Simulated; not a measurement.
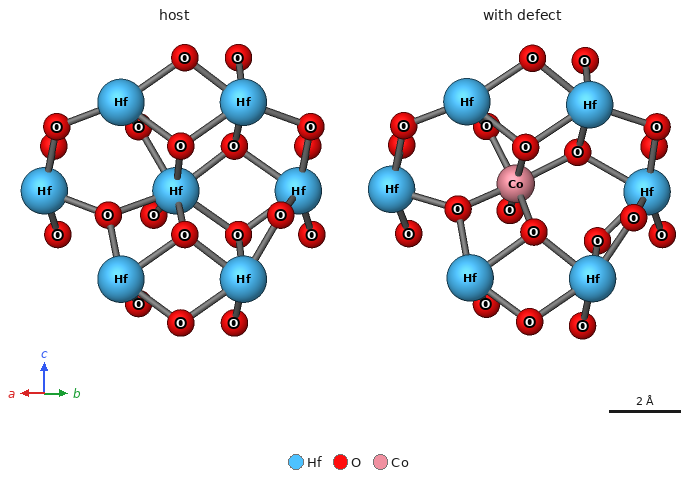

Left: perfect HfO2. Right: the same region with one point defect, after relaxing the atoms in a supercell of 96 sites. The picture is a ball-and-stick view of the atoms within 4.6 Å of one point, in a slice 4.2 Å thick across the line of sight, seen along [110].

Level of theory: DFT, PBEsol, PAW, plane waves. Settings: plane-wave cutoff 420 eV; k-point mesh 1 × 1 × 1; mesh shifted by (0.25, 0.25, 0.25); collinear spin. Fermi-Dirac smearing of 0.01 eV. A uniform background neutralises the charged cell. The axes drawn are those of the host's conventional cell.

Which defect is it?

Answer. A hafnium atom is replaced by cobalt.

The charge state of the cell is +1.

What does the relaxation do around it?

Answer. In the host the Hf atom has 7 O at 2.03 to 2.23 Å; the Co atom ends with 6 O at 1.71 to 2.02 Å. Of the host's atoms, an oxygen atom moves furthest from its site, by 0.51 Å. The Co atom itself moves 0.34 Å from where it was put. The cell's net moment is 2.00 μB.

Limits of the set-up: the cell is charged, on a uniform background, and energies carry no finite-size correction.

The PBEsol relaxation behind this (96 atoms in its input) took 30 s of wall time on one NVIDIA GB200 GPU, with 8 threads of Arm Neoverse V2. Command: `dft run in.yaml --threads 8 --pin off --max-ram 118750MiB --runs-dir r --events-out ev --progress --plain --backend cuda --devices 0, --max-vram 170GiB`. The machine was shared, so the time is rough. The program was a development build.
